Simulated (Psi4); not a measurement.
Run report: SiH$_{2}$F, geometry relaxation (part 1 of 4)

The run: geometry relaxation of SiH$_{2}$F, multiplicity 2. Method and program: PBE/def2-SVP, UKS, dispersion D3(BJ) (Psi4 1.11).

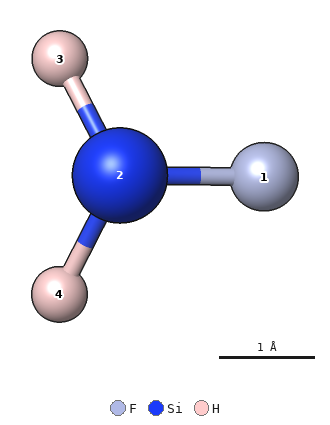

The input geometry (ball-and-stick view, seen on its broad side; atoms are numbered from 1 in the order of the input). Bond lengths as drawn: F–Si 1.59 Å and H–Si 1.47 Å.

**Input (job.py)**
```python
import psi4
from rdkit import Chem

psi4.set_memory(1600000000)
psi4.set_num_threads(1)
psi4.core.set_output_file('run.log', False)

rd = Chem.SDMolSupplier('fh2si.sdf', removeHs=False, sanitize=False)[0]
xyz = rd.GetConformer().GetPositions()
atoms = '\n'.join(f'{a.GetSymbol()} {x:.4f} {y:.4f} {z:.4f}' for a, (x, y, z) in zip(rd.GetAtoms(), xyz))
geom = psi4.geometry('0 2\n' + atoms + '\nsymmetry c1')

psi4.set_options({
    'basis': 'def2-SVP',
    'reference': 'uks',
    'geom_maxiter': 50,
})

e, wfn = psi4.optimize('PBE-D3BJ', return_wfn=True)
print(f'total energy {e:.8f} hartree = {e * 27.211386:.5f} eV')
print(geom.to_string(dtype='xyz', units='Angstrom'))
```

**File fh2si.sdf**
```

     RDKit          3D

  4  3  0  0  0  0  0  0  0  0999 V2000
   -1.0790    0.5382    0.9807 F   0  0  0  0  0  0  0  0  0  0  0  0
   -0.0052   -0.0005   -0.0541 Si  0  0  0  0  0  3  0  0  0  0  0  0
   -0.5905   -1.1387   -0.7863 H   0  0  0  0  0  0  0  0  0  0  0  0
    0.4271    1.1217   -0.9073 H   0  0  0  0  0  0  0  0  0  0  0  0
  2  1  1  0
  3  2  1  0
  4  2  1  0
M  RAD  1   2   2
M  END
$$$$
```

Launch command:
```bash
python job.py
```

**The program's output**
```
gradient() will perform analytic gradient computation.

   => Loading Basis Set <=

    Name: DEF2-SVP
    Role: ORBITAL
    Keyword: BASIS

   => PBE-D3(BJ): Empirical Dispersion <=

        s6 =       1.000000
        s8 =       0.787500
        a1 =       0.428900
        a2 =       4.440700

         ---------------------------------------------------------
                                   SCF
                              UKS Reference
                        1 Threads,   1525 MiB Core
         ---------------------------------------------------------

  ==> Geometry <==

    Molecular point group: c1
    Full point group: C1

    Geometry (in Angstrom), charge = 0, multiplicity = 2:

       Center              X                  Y                   Z               Mass
    ------------   -----------------  -----------------  -----------------  -----------------
         F           -0.654239447302     0.330124571770     0.666125156702    18.998403162730
         SI           0.419560552698    -0.208575428230    -0.368674843298    27.976926534650
         H           -0.165739447302    -1.346775428230    -1.100874843298     1.007825032230
         H            0.851860552698     0.913624571770    -1.221874843298     1.007825032230

  Running in c1 symmetry.

  Rotational constants: A =      4.38706  B =      0.53301  C =      0.49592 [cm^-1]
  Rotational constants: A = 131520.66738  B =  15979.14808  C =  14867.33241 [MHz]
  Nuclear repulsion =   56.147449425886585

  Charge       = 0
  Multiplicity = 2
  Electrons    = 25
  Nalpha       = 13
  Nbeta        = 12

  ==> Algorithm <==

  SCF Algorithm Type is DF.
  DIIS enabled.
  MOM disabled.
  Fractional occupation disabled.
  Guess Type is SAD.
  Energy threshold   = 1.00e-08
  Density threshold  = 1.00e-08
  Integral threshold = 1.00e-12

  ==> Primary Basis <==

  Basis Set: DEF2-SVP
    Blend: DEF2-SVP
    Number of shells: 20
    Number of basis functions: 42
    Number of Cartesian functions: 44
    Spherical Harmonics?: true
    Max angular momentum: 2

  ==> DFT Potential <==

   => LibXC <=

    Version 7.1.2

   => Composite Functional: PBE-D3BJ2B <=

    PBE GGA Exchange-Correlation Functional

    Deriv               =              1
    GGA                 =           TRUE
    Meta                =          FALSE

    Exchange Hybrid     =          FALSE
    MP2 Hybrid          =          FALSE

   => Exchange Functionals <=

    1.0000     XC_GGA_X_PBE

   => Correlation Functionals <=

    1.0000     XC_GGA_C_PBE

   => LibXC Density Thresholds  <==

    XC_GGA_C_PBE:  1.00E-12
    XC_GGA_X_PBE:  1.00E-15

   => Molecular Quadrature <=

    Radial Scheme          =       TREUTLER
    Pruning Scheme         =           NONE
    Nuclear Scheme         =       TREUTLER

    Blocking Scheme        =         OCTREE
    BS radius alpha        =              1
    Pruning alpha          =              1
    Radial Points          =             75
    Spherical Points       =            302
    Total Points           =          87200
    Total Blocks           =            698
    Max Points             =            255
    Max Functions          =             42
    Weights Tolerance      =       1.00E-15

   => Loading Basis Set <=

    Name: (DEF2-SVP AUX)
    Role: JKFIT
    Keyword: DF_BASIS_SCF

  ==> Integral Setup <==

  DFHelper Memory: AOs need 0.004 GiB; user supplied 1.022 GiB.
  SCF_SUBTYPE=INCORE selected. In-core MEM_DF algorithm will be used.
  Using in-core AOs.

  ==> MemDFJK: Density-Fitted J/K Matrices <==

    J tasked:                   Yes
    K tasked:                    No
    wK tasked:                   No
    Memory [MiB]:              1046
    Algorithm:                 Core
    Schwarz Cutoff:           1E-12
    Mask sparsity (%):       0.1134
    Fitting Condition:        1E-10

   => Auxiliary Basis Set <=

  Basis Set: (DEF2-SVP AUX)
    Blend: DEF2-UNIVERSAL-JKFIT
    Number of shells: 75
    Number of basis functions: 241
    Number of Cartesian functions: 288
    Spherical Harmonics?: true
    Max angular momentum: 4

  Cached 100.0% of DFT collocation blocks in 0.095 [GiB].

  Minimum eigenvalue in the overlap matrix is 2.9244703210E-02.
  Reciprocal condition number of the overlap matrix is 8.0126973727E-03.
    Using symmetric orthogonalization.

  ==> Pre-Iterations <==

  SCF Guess: Superposition of Atomic Densities via on-the-fly atomic UHF (no occupation information).

   -------------------------
    Irrep   Nso     Nmo
   -------------------------
     A         42      42
   -------------------------
    Total      42      42
   -------------------------

  ==> Iterations <==

                           Total Energy        Delta E     RMS |[F,P]|

   @DF-UKS iter SAD:  -389.80382207907161   -3.89804e+02   0.00000e+00
   @DF-UKS iter   1:  -390.04355536825329   -2.39733e-01   8.92133e-03 ADIIS/DIIS
   @DF-UKS iter   2:  -389.93375891332522    1.09796e-01   1.68201e-02 ADIIS/DIIS
   @DF-UKS iter   3:  -390.09683020816823   -1.63071e-01   1.97106e-03 ADIIS/DIIS
   @DF-UKS iter   4:  -390.10079188079010   -3.96167e-03   2.58058e-04 ADIIS/DIIS
   @DF-UKS iter   5:  -390.10085305956659   -6.11788e-05   6.17476e-05 DIIS
   @DF-UKS iter   6:  -390.10085761881021   -4.55924e-06   9.24234e-06 DIIS
   @DF-UKS iter   7:  -390.10085775596048   -1.37150e-07   2.29170e-06 DIIS
   @DF-UKS iter   8:  -390.10085776318493   -7.22446e-09   4.59158e-07 DIIS
   @DF-UKS iter   9:  -390.10085776335467   -1.69734e-10   9.00650e-08 DIIS
   @DF-UKS iter  10:  -390.10085776336467   -1.00044e-11   2.51294e-08 DIIS
   @DF-UKS iter  11:  -390.10085776336558   -9.09495e-13   5.60510e-09 DIIS
  Energy and wave function converged.

  ==> Post-Iterations <==

   Electrons on quadrature grid:
      Nalpha   =   13.0000009320 ; deviation = 9.320e-07
      Nbeta    =   12.0000010501 ; deviation = 1.050e-06
      Ntotal   =   25.0000019821 ; deviation = 1.982e-06

   @Spin Contamination Metric:   1.169849359E-03
   @S^2 Expected:                7.500000000E-01
   @S^2 Observed:                7.511698494E-01
   @S   Expected:                5.000000000E-01
   @S   Observed:                5.000000000E-01

    Orbital Energies [Eh]
    ---------------------

    Alpha Occupied:

       1A    -65.441782     2A    -24.257308     3A     -5.096076
       4A     -3.512950     5A     -3.511527     6A     -3.507563
       7A     -1.070208     8A     -0.499399     9A     -0.401552
      10A     -0.392027    11A     -0.380497    12A     -0.309430
      13A     -0.184565

    Alpha Virtual:

      14A     -0.019790    15A      0.040334    16A      0.050433
      17A      0.140152    18A      0.268509    19A      0.314738
      20A      0.384500    21A      0.394864    22A      0.407531
      23A      0.456644    24A      0.461718    25A      0.550907
      26A      0.792201    27A      0.811075    28A      1.168726
      29A      1.172147    30A      1.174003    31A      1.386070
      32A      1.418083    33A      1.524523    34A      1.575325
      35A      1.663232    36A      1.950381    37A      2.109267
      38A      2.964538    39A      2.970613    40A      3.041147
      41A      3.063644    42A      3.436422

    Beta Occupied:

       1A    -65.439215     2A    -24.254973     3A     -5.092737
       4A     -3.509903     5A     -3.505225     6A     -3.504868
       7A     -1.065897     8A     -0.487474     9A     -0.392638
      10A     -0.388250    11A     -0.369499    12A     -0.302475

    Beta Virtual:

      13A     -0.117551    14A     -0.001355    15A      0.052329
      16A      0.077592    17A      0.154842    18A      0.275333
      19A      0.356331    20A      0.404278    21A      0.415119
      22A      0.439317    23A      0.480935    24A      0.487291
      25A      0.588124    26A      0.806670    27A      0.826452
      28A      1.172209    29A      1.174822    30A      1.183546
      31A      1.398560    32A      1.426862    33A      1.536991
      34A      1.586626    35A      1.669584    36A      1.962764
      37A      2.121296    38A      2.969722    39A      2.975824
      40A      3.048266    41A      3.065732    42A      3.441457

    Final Occupation by Irrep:
              A
    DOCC [    12 ]
    SOCC [     1 ]
    NA   [    13 ]
    NB   [    12 ]

  @DF-UKS Final Energy:  -390.10085776336558

   => Energetics <=

    Nuclear Repulsion Energy =             56.1474494258865846
    One-Electron Energy =                -652.9814781804062704
    Two-Electron Energy =                 238.6069003590604609
    DFT Exchange-Correlation Energy =     -31.8722421443949528
    Empirical Dispersion Energy =          -0.0014872235114327
    VV10 Nonlocal Energy =                  0.0000000000000000
    Total Energy =                       -390.1008577633655818

  UHF NO Occupations:
  HONO-2 :   11  A 1.9998808
  HONO-1 :   12  A 1.9996092
  HONO-0 :   13  A 1.0000000
  LUNO+0 :   14  A 0.0003908
  LUNO+1 :   15  A 0.0001192
  LUNO+2 :   16  A 0.0000622
  LUNO+3 :   17  A 0.0000082

Computation Completed

Properties will be evaluated at   0.000000,   0.000000,   0.000000 [a0]

Properties computed using the SCF density matrix

 Multipole Moments:

 ------------------------------------------------------------------------------------
     Multipole            Electronic (a.u.)      Nuclear  (a.u.)        Total (a.u.)
 ------------------------------------------------------------------------------------

 L = 1.  Multiply by 2.5417464519 to convert [e a0] to [Debye]
 Dipole X            :         -1.0241122            1.2695441            0.2454319
 Dipole Y            :          0.5953273           -0.7220373           -0.1267100
 Dipole Z            :          2.5096572           -2.8139365           -0.3042793
 Magnitude           :                                                    0.4109479

 ------------------------------------------------------------------------------------

	total time  =          6 seconds =       0.10 minutes

         ------------------------------------------------------------
                                   SCF GRAD
         ------------------------------------------------------------

  ==> Geometry <==

    Molecular point group: c1
    Full point group: C1

    Geometry (in Angstrom), charge = 0, multiplicity = 2:

       Center              X                  Y                   Z               Mass
    ------------   -----------------  -----------------  -----------------  -----------------
         F           -0.654239447302     0.330124571770     0.666125156702    18.998403162730
         SI           0.419560552698    -0.208575428230    -0.368674843298    27.976926534650
         H           -0.165739447302    -1.346775428230    -1.100874843298     1.007825032230
         H            0.851860552698     0.913624571770    -1.221874843298     1.007825032230

  Nuclear repulsion =   56.147449425886585

  ==> Basis Set <==

  Basis Set: DEF2-SVP
    Blend: DEF2-SVP
    Number of shells: 20
    Number of basis functions: 42
    Number of Cartesian functions: 44
    Spherical Harmonics?: true
    Max angular momentum: 2

  ==> DFJKGrad: Density-Fitted SCF Gradients <==

    Gradient:                    1
    J tasked:                  Yes
    K tasked:                   No
    wK tasked:                  No
    Integrals threads:           1
    Memory [MiB]:             1144
    Schwarz Cutoff:          1E-12
    Fitting Condition:       1E-10

   => Auxiliary Basis Set <=

  Basis Set: (DEF2-SVP AUX)
    Blend: DEF2-UNIVERSAL-JKFIT
    Number of shells: 75
    Number of basis functions: 241
    Number of Cartesian functions: 288
    Spherical Harmonics?: true
    Max angular momentum: 4

   => Molecular Quadrature <=

    Radial Scheme          =       TREUTLER
    Pruning Scheme         =           NONE
    Nuclear Scheme         =       TREUTLER

    Blocking Scheme        =         OCTREE
    BS radius alpha        =              1
    Pruning alpha          =              1
    Radial Points          =             75
    Spherical Points       =            302
    Total Points           =          87200
    Total Blocks           =            698
    Max Points             =            255
    Max Functions          =             42
    Weights Tolerance      =       1.00E-15

  -Total Gradient:
     Atom            X                  Y                   Z
    ------   -----------------  -----------------  -----------------
       1        0.028718357255    -0.014369375175    -0.026879606710
       2       -0.031488940547     0.014678148172     0.009267446060
       3        0.004983455027     0.007798441505     0.008357460923
       4       -0.002180123917    -0.008124452951     0.009208883977

	total time  =          1 seconds =       0.02 minutes

    			-----------------------------------------

    			 OPTKING 3.0: for geometry optimizations

    			        with contributions from

    			-----------------------------------------

	                            ===> Fragment 1 <==

	 Z (Atomic Numbers)          Masses                          Geom
	       9.000000            18.998403         -1.23633338  0.62384503  1.25879411
	      14.000000            27.976927          0.79285454 -0.39415044 -0.69669448
	       1.000000             1.007825         -0.31320216 -2.54503671 -2.08035195
	       1.000000             1.007825          1.60978314  1.72650022 -2.30900881

	 - Coordinate -           - BOHR/RAD -       - ANG/DEG -
	 R(1,2)           =         2.996307           1.585577
	 R(2,3)           =         2.786428           1.474514
	 R(2,4)           =         2.786412           1.474505
	 B(1,2,3)         =         1.893903         108.512647
	 B(1,2,4)         =         1.894010         108.518762
	 B(3,2,4)         =         2.000416         114.615395
	 O(1,2,3,4)       =        -0.942282         -53.988757
	 O(3,2,1,4)       =         0.887586          50.854952
	 O(4,2,1,3)       =        -0.887542         -50.852436

	        --- Internal Coordinate Step in ANG or DEG, aJ/ANG or AJ/DEG ---
	-------------------------------------------------------------------------------
	           Coordinate      Previous         Force          Change          New
	           ----------      --------        ------          ------        ------
	               R(1,2)       1.58558        0.34487        0.04055       1.62613
	               R(2,3)       1.47451        0.10013        0.03468       1.50919
	               R(2,4)       1.47451        0.10015        0.03469       1.50919
	             B(1,2,3)     108.51265        0.00009        0.14233     108.65498
	             B(1,2,4)     108.51876        0.00009        0.13763     108.65639
	             B(3,2,4)     114.61539       -0.00030       -2.06805     112.54735
	           O(1,2,3,4)     -53.98876        0.00003       -0.83275     -54.82150
	           O(3,2,1,4)      50.85495        0.00018        1.96596      52.82091
	           O(4,2,1,3)     -50.85244       -0.00018       -1.96785     -52.82029
	-------------------------------------------------------------------------------

	                                 ==> Convergence Check <==

	Measures of convergence in internal coordinates in au.

	Criteria marked as inactive (o), active & met (*), and active & unmet ( ).

	----------------------------------------------------------------------------------------------~
	   Step    Total Energy     Delta E     Max Force     RMS Force      Max Disp      RMS Disp   ~
	----------------------------------------------------------------------------------------------~
	  Convergence Criteria     1.00e-06 *    3.00e-04 *             o    1.20e-03 *             o~
	----------------------------------------------------------------------------------------------~
	     1    -390.10085776   -3.90e+02      4.19e-02      1.52e-02 o    7.66e-02      4.52e-02 o  ~
	----------------------------------------------------------------------------------------------

Next Geometry in Ang
	Fragment 1 (Ang)

	    F  -0.6769379098   0.3421042414   0.6984770424
	   Si   0.4327952798  -0.2136711870  -0.3521934410
	    H  -0.1668473978  -1.3632226071  -1.1246106384
	    H   0.8624322387   0.9231878398  -1.2469723361

    Structure for next step:
    Molecular point group: c1
    Full point group: C1

    Geometry (in Angstrom), charge = 0, multiplicity = 2:

    F           -0.675888129521     0.340510210255     0.677523843597
    SI           0.433845060078    -0.215265218130    -0.373146639817
    H           -0.165797617554    -1.364816638153    -1.145563837221
    H            0.863482018953     0.921593808703    -1.267925534842

gradient() will perform analytic gradient computation.

  ==> Geometry <==

    Molecular point group: c1
    Full point group: C1

    Geometry (in Angstrom), charge = 0, multiplicity = 2:
```

Run time: the Psi4 run behind this (4 atoms in its input) took 25 s on one thread of AMD EPYC 7R43 (Zen 3). The host was shared with other jobs, which can slow a run.
